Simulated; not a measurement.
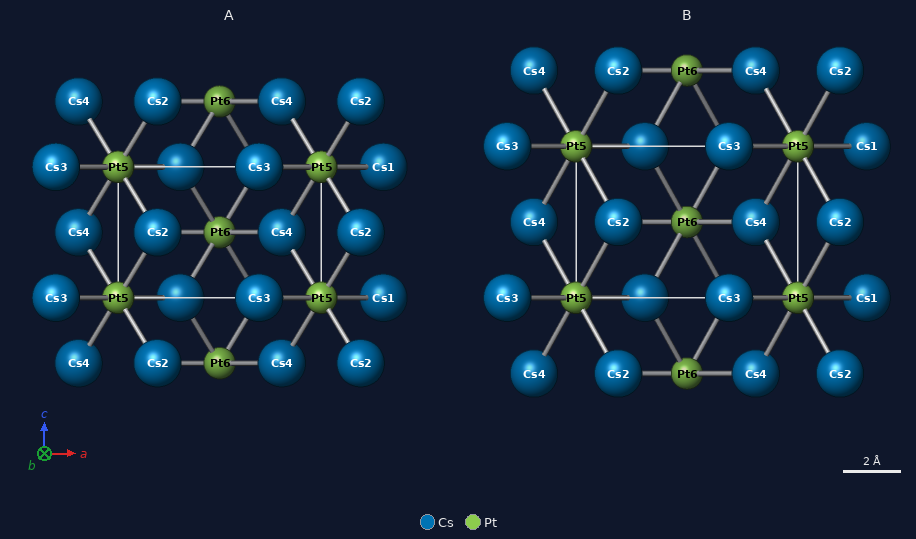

Two geometries of a crystal of Cs$_{2}$Pt (built on the rutile_136 type) (coarse preliminary run), drawn at one scale. One is the start of a relaxation, the other its converged end. The picture is a ball-and-stick view of the cell of the calculation, seen along the b axis.

These are results of DFT PBE, scalar-relativistic, plane waves, PAW, not measurements. Settings: plane-wave cutoff 420 eV; k-point mesh 4 × 4 × 4; occupations gaussian; smearing width 0.1 eV; no spin polarisation; cell and atoms relaxed; force threshold 0.04 eV/Å; at most 70 steps.

### Which geometry has the lower energy?

Structure B is the relaxed one. Case: anti-rutile type (P4_2/mnm, No. 136). The largest moves relative to the cell, 0.048 Å, are those of Cs1, Cs2, Cs3 and Cs4. Cs3 goes along [−1 −1 0]. Pt stays in place. The drawn cell changes as follows: a = b 7.176 → 7.835 Å (+9.2 %), c 4.622 → 5.351 Å (+15.8 %); the volume changes by +38.0 %. Among the contacts that change: Cs1–Pt6 3.036 → 3.402 Å, Cs1–Pt5 3.106 → 3.438 Å. Among the angles between lasting bonds that change: Cs1–Pt6–Cs3 80.9° → 76.3°, Pt5–Cs2–Pt5 99.1° → 103.7°, Cs1–Pt6–Cs1 99.1° → 103.7°. The space group stays P4_2/mnm (No. 136). Over 4 accepted moves (6 points after the start) the energy falls by 257 meV per atom. Largest force component: 0.21 eV/Å at the start, 0.0053 eV/Å at the end. Pressure: 6.94 GPa at the start and 0.09 GPa at the end. The SCF was repeated twice at an unchanged geometry on a basis and grid sized afresh for the cell, which shifted the energy by 4.2 meV per atom at most. The run took 110 s on 1 thread of Intel(R) Xeon(R) Platinum 8488C (Sapphire Rapids), with other jobs on the host, peak memory 0.65 GiB.
